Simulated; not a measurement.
Wannier-function calculation of LuGaN$_{2}$

System: LuGaN$_{2}$ (R-3m, 4 atoms in the cell).
Method: DFT, PBE, plane waves, PAW.

The structure was built on a prototype by a generator; it need not be a known phase. The geometry comes from this level: r2SCAN.

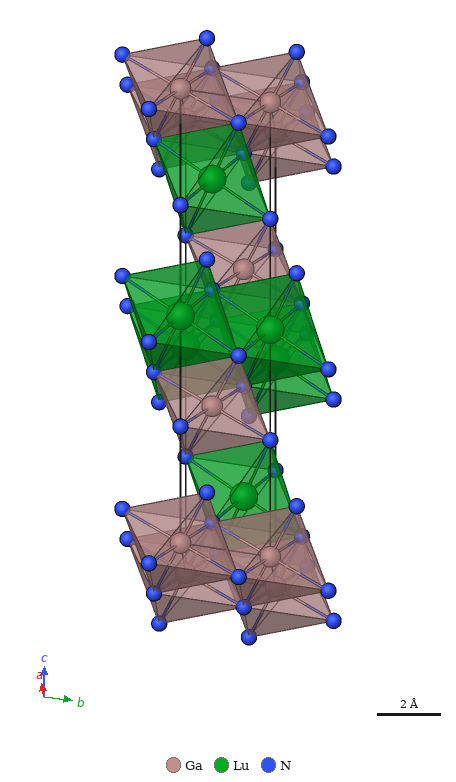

The structure (polyhedral view of the cell 3 times as large as that of the calculation, set on its symmetry axes, seen at an oblique angle; polyhedra are completed across the faces of the cell).

**Input file**
```yaml
crystal:
  lattice:
    - [1.6090532517, 0.928987328, 5.0670006812]
    - [-1.6090532517, 0.928987328, 5.0670006812]
    - [0.0, -1.857974656, 5.0670006812]
  atoms:
    - { symbol: Ga, position: [1.0, 0.0, 0.0] }
    - { symbol: Lu, position: [0.5, 0.5, 0.5] }
    - { symbol: "N", position: [0.256382637, 0.256382637, 0.256382637] }
    - { symbol: "N", position: [0.743617363, 0.743617363, 0.743617363] }
kpoints:
  mp_grid: { grid: [8, 8, 8] }
  band_path:
    path:
      - [[0.0, 0.0, 0.0], [0.5, 0.5, 0.5], [0.8109241311213, 0.1890758688787, 0.5]]
      - [[0.5, -0.1890758688787, 0.1890758688787], [0.5, 7.06388803123e-17, -8.135245671469e-17], [0.0, 0.0, 0.0], [0.3445379344393, -0.3445379344393, -4.323092624045e-17]]
      - [[0.6554620655607, 1.627313560611e-16, 0.3445379344393], [0.5, 5.4927524307e-17, 0.5], [0.0, 0.0, 0.0]]
    npoints: 10
hamiltonian:
  xc: pbe
scf:
  occupations: { method: fixed }
  n_extra_bands: 6
output:
  forces: false
  stress: false
  eigenvalues: true
  wannier:
    kmesh: [6, 6, 6]
    projections: [{ species: "N", l: p, shell: 2 }]
    minimise: true
    write_hr: true
    conv_tol: 1.0e-08
    max_iter: 3
```

Run as:
```bash
dft run input.yaml --threads 4 --pin off --max-ram 3686MiB --backend cpu --events-out ev --progress --plain --runs-dir out
```

**Output**
```
Error: invalid value for `output.wannier.max_iter`: must be ≥ 5; got 3
```

**Outcome**

- outcome: refused by the program
- space group (tolerance 0.01 Å): R-3m (166)
- hardware: 4 threads of Arm Neoverse V1, 24 GiB of memory available, shared host

Some settings of this run were drawn to be unusual or wrong. The program refused the input: “invalid value for `output.wannier.max_iter`: must be ≥ 5; got 3”

Timing: the run behind this (4 atoms in its input) lasted 0.11 s of wall time on 4 threads of Arm Neoverse V1. The machine was shared, and the program was a development build.
